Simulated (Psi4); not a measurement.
# Two attempts at CH4OS (SMILES C[SH]=O)

Aim: the energy of CH4OS at wB97X-D3/cc-pVTZ-DK.

The results are computed with Psi4 1.11.

### 1 The structure to begin with

CH4OS has 7 atoms, charge 0, and is taken as a singlet. SMILES: `C[SH]=O`. The coordinates come from a GFN2-xTB relaxation.

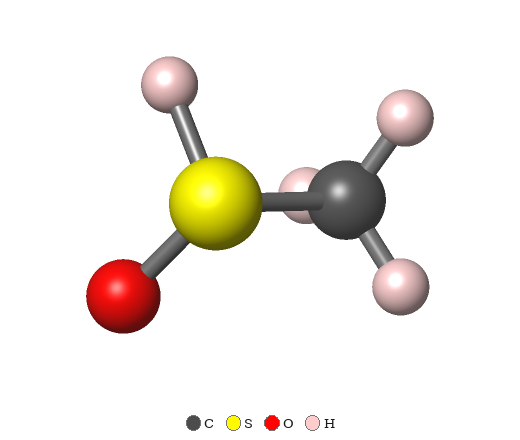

Viewed from a chosen angle; carbon dark grey, sulfur yellow, oxygen red, hydrogen pink.

### 2 The input as first written

The input, calc.dat:

```
memory 1600 mb

molecule molecule1 {
  0 1
  C     -0.567460     0.406850    -0.269680
  S      1.144530    -0.227530     0.037660
  O      1.107370    -1.667200    -0.197910
  H     -0.737340     0.392860    -1.341680
  H     -1.286010    -0.236800     0.224540
  H     -0.624340     1.421560     0.106570
  H      0.963250    -0.089750     1.440500
  units bohr
  symmetry c1
}

set basis cc-pVTZ-DK
set scf_type pk
set maxiter 60

result, w = energy('wb97x-d3', return_wfn=True)
```

The run is started by

```bash
psi4 -i calc.dat -o calc.out -n 1
```

calc.out:

```text
Psi4 1.11 release

   => Loading Basis Set <=

    Name: CC-PVTZ-DK
    Role: ORBITAL
    Keyword: BASIS

   => WB97X-D3: Empirical Dispersion <=

        s6 =       1.000000
        s8 =       1.000000
       sr6 =       1.281000
    alpha6 =      14.000000
       sr8 =       1.094000

         ---------------------------------------------------------
                                   SCF
                              RKS Reference
                        1 Threads,   1525 MiB Core
         ---------------------------------------------------------

  ==> Geometry <==

    Molecular point group: c1
    Full point group: C1

    Geometry (in Bohr), charge = 0, multiplicity = 1:

[... 88 lines left out ...]
    Weights Tolerance      =       1.00E-15
[... 64 lines left out ...]
   @RKS iter   1:  -505.36234438726086    1.14507e+01   1.50723e-02 ADIIS/DIIS
[... 2 lines left out ...]
   @RKS iter   4:  -506.69509889265453   -2.98220e-02   6.81844e-04 ADIIS/DIIS
[... 2 lines left out ...]
   @RKS iter   7:  -506.69844741771607   -2.52201e-05   1.16529e-05 DIIS
[... 2 lines left out ...]
  Energy and wave function converged.
[... 37 lines left out ...]
    Nuclear Repulsion Energy =            221.8205920798408783
[... 2 lines left out ...]
    DFT Exchange-Correlation Energy =     -32.3077590026610579
[... 2 lines left out ...]
    Total Energy =                       -506.6984508651826218
[... 1 line left out ...]
Computation Completed

Properties will be evaluated at   0.000000,   0.000000,   0.000000 [a0]

Properties computed using the SCF density matrix

 Multipole Moments:

 ------------------------------------------------------------------------------------
     Multipole            Electronic (a.u.)      Nuclear  (a.u.)        Total (a.u.)
 ------------------------------------------------------------------------------------

 L = 1.  Multiply by 2.5417464519 to convert [e a0] to [Debye]
 Dipole X            :          0.9706373           -2.2486748           -1.2780375
 Dipole Y            :         -1.7191034            1.5923273           -0.1267761
 Dipole Z            :         -0.2850141            0.3622593            0.0772452
 Magnitude           :                                                    1.2866309

 ------------------------------------------------------------------------------------

	total time  =         49 seconds =       0.82 minutes

    Psi4 run time: 0:00:49.79
```

It took 51 s on 1 thread of AMD EPYC 7R43 (Zen 3), shared host; peak memory 1.4 GiB.

### 3 Diagnosis

The run finished; that doesn't make the result usable.

The cause is that the coordinates are read in the wrong unit, so the molecule is scaled by the ratio of bohr to ångström. As the program read them, the closest atoms are 0.57 Å apart, against 1.08 Å in the sound input.

### 4 The mended input

The input, job.in:

```
memory 1600 mb

molecule {
  0 1
  C     -0.567460     0.406850    -0.269680
  S      1.144530    -0.227530     0.037660
  O      1.107370    -1.667200    -0.197910
  H     -0.737340     0.392860    -1.341680
  H     -1.286010    -0.236800     0.224540
  H     -0.624340     1.421560     0.106570
  H      0.963250    -0.089750     1.440500
  symmetry c1
}

set globals {
  basis    cc-pVTZ-DK
  scf_type pk
}

result = energy("wb97x-d3")
```

The run is started by

```bash
psi4 -i job.in -o job.out -n 1
```

job.out:

```text
Psi4 1.11 release

   => Loading Basis Set <=

    Name: CC-PVTZ-DK
    Role: ORBITAL
    Keyword: BASIS

   => WB97X-D3: Empirical Dispersion <=

        s6 =       1.000000
        s8 =       1.000000
       sr6 =       1.281000
    alpha6 =      14.000000
       sr8 =       1.094000

         ---------------------------------------------------------
                                   SCF
                              RKS Reference
                        1 Threads,   1525 MiB Core
         ---------------------------------------------------------

  ==> Geometry <==

    Molecular point group: c1
    Full point group: C1

    Geometry (in Angstrom), charge = 0, multiplicity = 1:

[... 88 lines left out ...]
    Weights Tolerance      =       1.00E-15
[... 64 lines left out ...]
   @RKS iter   1:  -513.39166695082440   -5.16103e-02   5.01419e-03 DIIS/ADIIS
[... 2 lines left out ...]
   @RKS iter   4:  -513.62159791749934   -7.22713e-03   2.36174e-04 DIIS/ADIIS
[... 2 lines left out ...]
   @RKS iter   7:  -513.62226109701203   -2.52238e-06   3.51848e-06 DIIS
[... 2 lines left out ...]
  Energy and wave function converged.
[... 37 lines left out ...]
    Nuclear Repulsion Energy =            117.3824021859781226
[... 2 lines left out ...]
    DFT Exchange-Correlation Energy =     -29.7981133522817352
[... 2 lines left out ...]
    Total Energy =                       -513.6222614464917342
[... 1 line left out ...]
Computation Completed

Properties will be evaluated at   0.000000,   0.000000,   0.000000 [a0]

Properties computed using the SCF density matrix

 Multipole Moments:

 ------------------------------------------------------------------------------------
     Multipole            Electronic (a.u.)      Nuclear  (a.u.)        Total (a.u.)
 ------------------------------------------------------------------------------------

 L = 1.  Multiply by 2.5417464519 to convert [e a0] to [Debye]
 Dipole X            :          3.7036248           -4.2493795           -0.5457547
 Dipole Y            :         -1.7479209            3.0090624            1.2611415
 Dipole Z            :         -0.3748558            0.6845709            0.3097152
 Magnitude           :                                                    1.4086340

 ------------------------------------------------------------------------------------

	total time  =         46 seconds =       0.77 minutes

    Psi4 run time: 0:00:46.15
```

Wall time 47 s (1 thread of AMD EPYC 7R43 (Zen 3), shared host); peak memory 1.4 GiB.

### 5 Results

At wB97X-D3/cc-pVTZ-DK:

| quantity | value |
| --- | --- |
| total energy | -513.62226 Eh |
| dipole moment | 3.58 D |
| HOMO energy | -9.09 eV |
| LUMO energy | 2.05 eV |
| HOMO–LUMO gap | 11.15 eV |
| dispersion energy | -2.07 kJ/mol |

What this shows: The first attempt's energy was +188.406 eV off this one. The basis was made for a relativistic Hamiltonian, but the run is non-relativistic.
